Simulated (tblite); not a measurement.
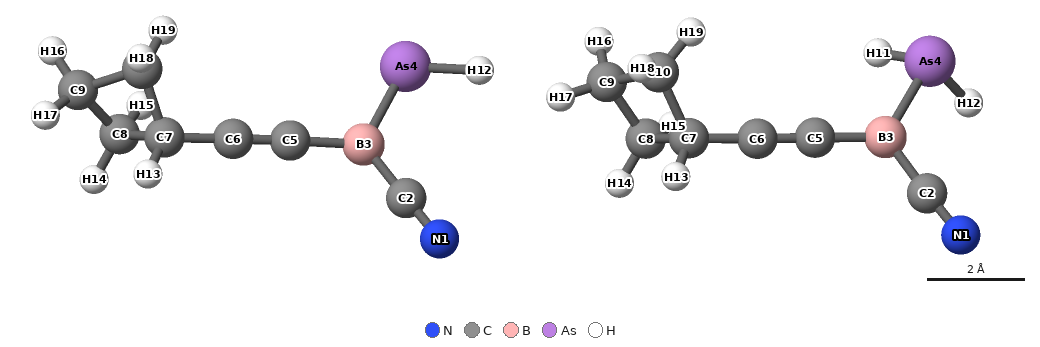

Two geometries of C₇H₉AsBN, drawn at one scale. One is the start of a relaxation, the other its converged end. Style: ball-and-stick. Shown at a tilt.

Theory: GFN2-xTB geometry optimisation, gas phase in tblite. 

Q: Which one is relaxed?

A: The right one is the relaxed one. After 112 geometry steps the energy has fallen by 29.2 kcal/mol. H12 moves most after the best rigid fit: 1.47 Å. By element the largest moves are H 1.47 Å, C 0.39 Å, B 0.27 Å, As 0.24 Å, N 0.11 Å. Near-neighbour distances that change, for instance: As4–H12 1.583 → 1.501 Å, B3–C5 1.556 → 1.488 Å, As4–H11 1.559 → 1.505 Å, C7–C8 1.508 → 1.549 Å. Bond angles that change, for instance: H11–As4–H12 111.0° → 91.0°, B3–As4–H11 107.9° → 93.9°, B3–As4–H12 105.3° → 94.1°. Among other motions, torsion angles change about C7–C10 by about 20°. Cost: 1.8 s on 1 thread of Arm Neoverse N1 (shared host).
